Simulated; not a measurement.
C4H13NSi: several calculations on one system

## 1. Relaxation

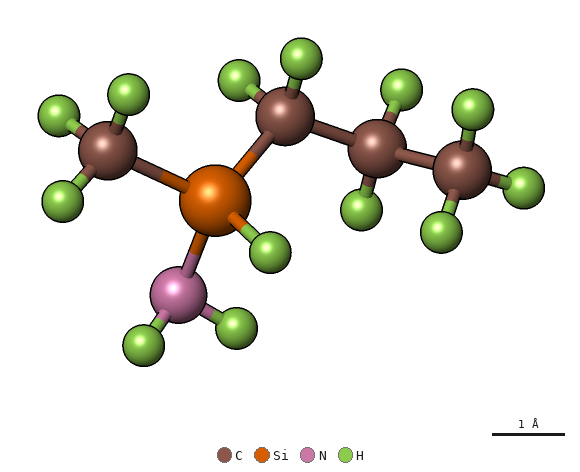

C4H13NSi, before the relaxation. The picture is a ball-and-stick view, seen at a tilt.

The run was meant to prepare an end point of a later path (torsion) calculation, from a guessed geometry; whether the relaxed structure still is that end point isn't judged here.

The calculation used an electronic-structure code, RKS PBE0-D4/STO-3G.

Input file:
```yaml
crystal:
  periodic: [false, false, false]
  atoms:
    - { symbol: C, position_ang: [1.4764, -1.8455, -1.0626] }
    - { symbol: C, position_ang: [1.4028, -0.2831, -1.1687] }
    - { symbol: C, position_ang: [0.882, 0.4085, 0.0973] }
    - { symbol: Si, position_ang: [-0.8387, 0.3098, 0.5131] }
    - { symbol: C, position_ang: [-1.3078, 1.1591, 2.0841] }
    - { symbol: "N", position_ang: [-1.8476, 0.9507, -0.7595] }
    - { symbol: H, position_ang: [0.4473, -2.2117, -0.9675] }
    - { symbol: H, position_ang: [1.9077, -2.208, -1.9887] }
    - { symbol: H, position_ang: [2.0316, -2.1162, -0.179] }
    - { symbol: H, position_ang: [2.4333, 0.06, -1.3423] }
    - { symbol: H, position_ang: [0.7938, 0.0245, -2.0106] }
    - { symbol: H, position_ang: [1.1822, 1.481, 0.0514] }
    - { symbol: H, position_ang: [1.4356, 0.0502, 0.9505] }
    - { symbol: H, position_ang: [-1.3498, -1.105, 0.625] }
    - { symbol: H, position_ang: [-0.7545, 0.7151, 2.9412] }
    - { symbol: H, position_ang: [-2.3692, 1.1264, 2.3568] }
    - { symbol: H, position_ang: [-1.0407, 2.2571, 2.048] }
    - { symbol: H, position_ang: [-1.693, 0.4146, -1.591] }
    - { symbol: H, position_ang: [-2.8333, 0.8081, -0.5411] }
basis:
  gaussian: { orbitals: STO-3G }
hamiltonian:
  xc: pbe0
  dispersion: d4
relax:
  f_tol: 0.015
  max_steps: 40
```

Run as
```bash
dft run input.yaml --threads 1 --pin off --max-ram 2048MiB --backend cpu --events-out ev --progress --plain --runs-dir out
```

> Where does the relaxation end?

Over 13 geometry steps the energy falls by 0.579 eV. Largest force component: 4.1 eV/Å at the start, 0.0056 eV/Å at the end. H14 moves most after the best rigid fit: 0.48 Å. By element the largest moves are H 0.48 Å, C 0.31 Å, N 0.30 Å, Si 0.18 Å. Some distances before and after: C3–Si4 1.773 → 1.877 Å, Si4–H14 1.508 → 1.453 Å, N6–H18 1.001 → 1.048 Å, C5–H17 1.131 → 1.094 Å. Among the angles between lasting bonds that change: N6–Si4–H14 101.7° → 112.8°, H8–C1–H9 114.3° → 108.2°, C2–C3–Si4 119.9° → 114.6°.

The structure at the end:

```xyz
19

C     1.2557   -1.7119   -1.2310
C     1.4640   -0.1871   -1.0952
C     1.0088    0.3796    0.2733
Si   -0.8232    0.1812    0.6317
C    -1.3497    1.2877    2.0395
N    -1.7271    0.6797   -0.8147
H     0.1924   -1.9761   -1.1672
H     1.6371   -2.0685   -2.1962
H     1.7857   -2.2479   -0.4333
H     2.5332    0.0343   -1.2406
H     0.9213    0.3268   -1.9039
H     1.2624    1.4471    0.3029
H     1.5896   -0.1031    1.0703
H    -1.0870   -1.1961    1.0139
H    -0.7881    1.0588    2.9501
H    -2.4129    1.1666    2.2674
H    -1.1790    2.3403    1.7969
H    -1.5708   -0.0157   -1.5823
H    -2.7544    0.5999   -0.6253
```

After the run, drawn alike:

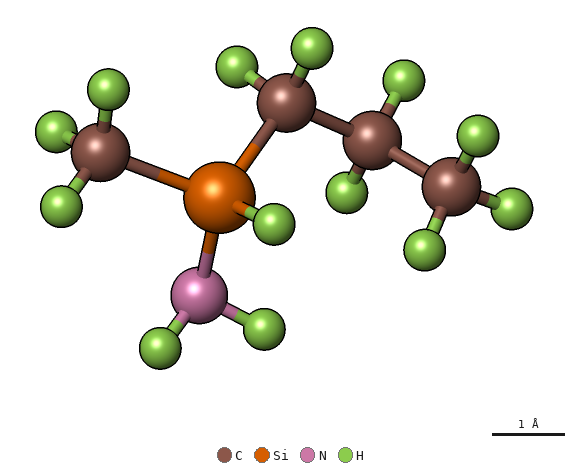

Limits of the set-up: STO-3G is a minimal basis, so the numbers are rough.

## 2. Relaxation

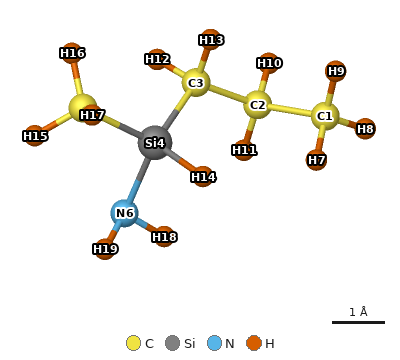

This is the input geometry for a relaxation of C4H13NSi. A ball-and-stick model, seen at a tilt.

The run was meant to prepare an end point of a later path (torsion) calculation, from a guessed geometry; whether the relaxed structure still is that end point isn't judged here.

All numbers below come from an electronic-structure code, RKS PBE0-D4/STO-3G.

Input file:
```yaml
crystal:
  periodic: [false, false, false]
  atoms:
    - { symbol: C, position_ang: [1.4764, -1.8455, -1.0626] }
    - { symbol: C, position_ang: [1.4028, -0.2831, -1.1687] }
    - { symbol: C, position_ang: [0.882, 0.4085, 0.0973] }
    - { symbol: Si, position_ang: [-0.8387, 0.3098, 0.5131] }
    - { symbol: C, position_ang: [-1.3078, 1.1591, 2.0841] }
    - { symbol: "N", position_ang: [-1.8476, 0.9507, -0.7595] }
    - { symbol: H, position_ang: [0.4473, -2.2117, -0.9675] }
    - { symbol: H, position_ang: [1.9077, -2.208, -1.9887] }
    - { symbol: H, position_ang: [2.0316, -2.1162, -0.179] }
    - { symbol: H, position_ang: [2.4333, 0.06, -1.3423] }
    - { symbol: H, position_ang: [0.7938, 0.0245, -2.0106] }
    - { symbol: H, position_ang: [1.1822, 1.481, 0.0514] }
    - { symbol: H, position_ang: [1.4356, 0.0502, 0.9505] }
    - { symbol: H, position_ang: [-1.3498, -1.105, 0.625] }
    - { symbol: H, position_ang: [-2.05644, 1.95676, 1.88119] }
    - { symbol: H, position_ang: [-0.49366, 1.63946, 2.63947] }
    - { symbol: H, position_ang: [-1.78143, 0.43502, 2.81186] }
    - { symbol: H, position_ang: [-1.693, 0.4146, -1.591] }
    - { symbol: H, position_ang: [-2.8333, 0.8081, -0.5411] }
basis:
  gaussian: { orbitals: STO-3G }
hamiltonian:
  xc: pbe0
  dispersion: d4
relax:
  f_tol: 0.015
  max_steps: 40
```

Run as
```bash
dft run input.yaml --threads 1 --pin off --max-ram 2048MiB --backend cpu --events-out ev --progress --plain --runs-dir out
```

### Predict the outcome.

H17 moves most after the best rigid fit: 1.06 Å. By element the largest moves are H 1.06 Å, N 0.40 Å, C 0.28 Å, Si 0.21 Å. Among the contacts that change: C3–Si4 1.773 → 1.877 Å, Si4–H14 1.508 → 1.454 Å, N6–H18 1.001 → 1.047 Å, C5–H17 1.131 → 1.094 Å. Among the angles between lasting bonds that change: N6–Si4–H14 101.7° → 112.8°, H8–C1–H9 114.3° → 108.2°, Si4–C5–H16 116.4° → 111.0°. Among other motions, groups turn about Si4–C5 by about 60°. The energy falls by 0.604 eV in 16 accepted moves (19 points after the start). Largest force component: 3.6 eV/Å at the start, 0.012 eV/Å at the end. The line search rejected the trial steps at points 12, 13, 16 of the run, counted from 0. The forces were under the threshold at step 15 (counted from 0), but the run went on from there.

History of the run:

| step | E − E(0), eV | largest force component, eV/Å | note |
| --- | --- | --- | --- |
| 0 | 0.0000 | 3.5752 |  |
| 1 | -0.5069 | 1.0332 |  |
| 2 | -0.5544 | 0.1567 |  |
| 3 | -0.5575 | 0.0564 |  |
| 4 | -0.5590 | 0.0492 |  |
| 5 | -0.5599 | 0.2620 |  |
| 6 | -0.5656 | 0.1070 |  |
| 7 | -0.5753 | 0.1042 |  |
| 8 | -0.5794 | 0.2666 |  |
| 9 | -0.5847 | 0.2380 |  |
| 10 | -0.5938 | 0.0812 |  |
| 11 | -0.6000 | 0.1779 |  |
| 12 | -0.5978 | 0.3756 | rejected |
| 13 | -0.5980 | 0.2018 | rejected |
| 14 | -0.6022 | 0.0594 |  |
| 15 | -0.6034 | 0.0107 |  |
| 16 | -0.6026 | 0.1972 | rejected |
| 17 | -0.6040 | 0.0208 |  |
| 18 | -0.6041 | 0.0347 |  |
| 19 | -0.6041 | 0.0116 |  |

Final geometry:

```xyz
19

C     1.2981   -1.6900   -1.2149
C     1.4305   -0.1530   -1.1326
C     0.9861    0.4340    0.2308
Si   -0.8226    0.1562    0.6505
C    -1.3646    1.2846    2.0348
N    -1.7905    0.5574   -0.7844
H     0.2522   -2.0060   -1.1108
H     1.6697   -2.0580   -2.1797
H     1.8779   -2.1719   -0.4173
H     2.4821    0.1177   -1.3172
H     0.8388    0.3061   -1.9400
H     1.1861    1.5131    0.2205
H     1.6128    0.0064    1.0245
H    -1.0039   -1.2184    1.0870
H    -1.2591    2.3353    1.7495
H    -0.7630    1.1199    2.9340
H    -2.4122    1.1156    2.3023
H    -1.6207   -0.1555   -1.5326
H    -2.8066    0.4347   -0.5615
```

After the run, drawn alike:

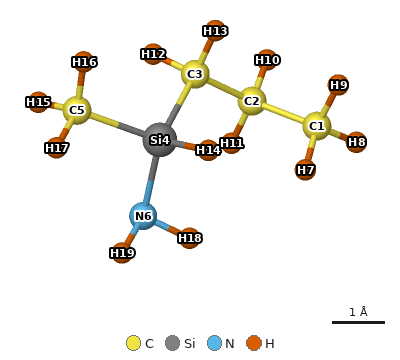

Limits of the set-up: STO-3G is a minimal basis, so the numbers are rough.

## 3. Path

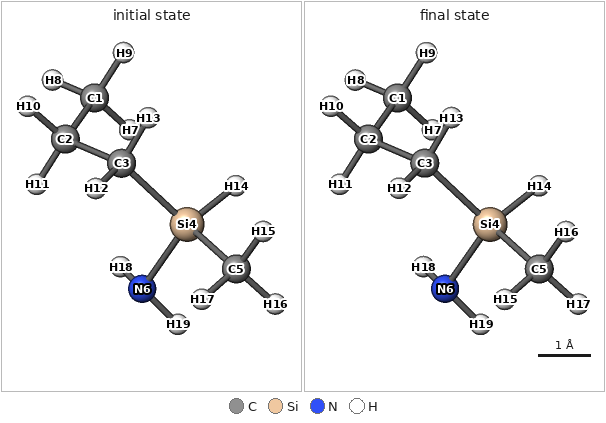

The two relaxed end points of a path for C$_{4}$H$_{13}$NSi. The picture is a ball-and-stick view, seen from a free direction.

Method: RKS PBE0-D4/STO-3G.

Settings: 9 movable images; climbing image; force threshold 0.03 eV/Å; iteration limit 28.

Start:
```xyz
19

C     1.2567   -1.7087   -1.2344
C     1.4612   -0.1833   -1.0995
C     1.0086    0.3825    0.2701
Si   -0.8218    0.1791    0.6342
C    -1.3471    1.2845    2.0432
N    -1.7314    0.6747   -0.8096
H     0.1944   -1.9758   -1.1673
H     1.6362   -2.0645   -2.2006
H     1.7906   -2.2430   -0.4381
H     2.5293    0.0410   -1.2483
H     0.9146    0.3288   -1.9068
H     1.2593    1.4506    0.2987
H     1.5931   -0.0984    1.0655
H    -1.0806   -1.1988    1.0175
H    -0.7822    1.0574    2.9522
H    -2.4092    1.1605    2.2744
H    -1.1801    2.3375    1.7998
H    -1.5755   -0.0204   -1.5776
H    -2.7579    0.5921   -0.6171
```

End:
```xyz
19

C     1.2221   -1.7256   -1.2471
C     1.4920   -0.2173   -1.0497
C     1.0138    0.3223    0.3218
Si   -0.8370    0.1969    0.6102
C    -1.3629    1.2824    2.0344
N    -1.6644    0.7814   -0.8494
H     0.1466   -1.9436   -1.2290
H     1.6217   -2.0661   -2.2108
H     1.6993   -2.3118   -0.4513
H     2.5744   -0.0397   -1.1507
H     1.0015    0.3479   -1.8576
H     1.3143    1.3752    0.3990
H     1.5430   -0.2141    1.1203
H    -1.1751   -1.1783    0.9379
H    -1.1405    2.3338    1.8300
H    -0.8412    1.0027    2.9548
H    -2.4373    1.2002    2.2252
H    -1.5122    0.1044   -1.6338
H    -2.7002    0.7448   -0.6979
```

**Predict the minimum-energy path and its barrier.**

The barrier is about 3.67 kJ/mol in both directions, with image 5 at the top; the ends have the same energy. The motion is a rotation about the Si4–C5 bond by about 120°. No bond forms or breaks between the ends. The band converged in 11 iterations. The largest component of the band force went from 12 to 0.029 eV/Å. The climbing image converged on the top of the path. Its vibrational analysis gives one imaginary mode (123i cm⁻¹), as a transition state must have.

Energies of the converged images:

```csv
image,path (Å),E (kJ/mol)
0,0.00,0.00
1,0.36,0.34
2,0.72,1.26
3,1.08,2.40
4,1.44,3.32
5,1.80,3.67
6,2.18,3.28
7,2.55,2.27
8,2.93,1.17
9,3.30,0.28
10,3.66,0.00
```

The geometry at the top of the path:

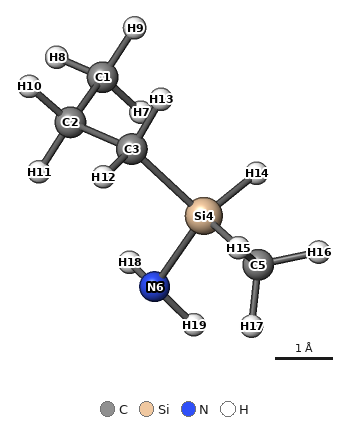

Limits of the set-up: STO-3G is a minimal basis, so the numbers are rough.

Wall times: PBE0-D4/STO-3G relaxation (2 runs, 19 atoms), 71 s to 1.7 min each; PBE0-D4/STO-3G vibrational analysis, 6.4 min; PBE0-D4/STO-3G path search (19 atoms), 8.2 min. They ran on one thread of Arm Neoverse V1. This isn't a like-for-like benchmark. The hosts were shared, so the times are rough. The program was a development build.
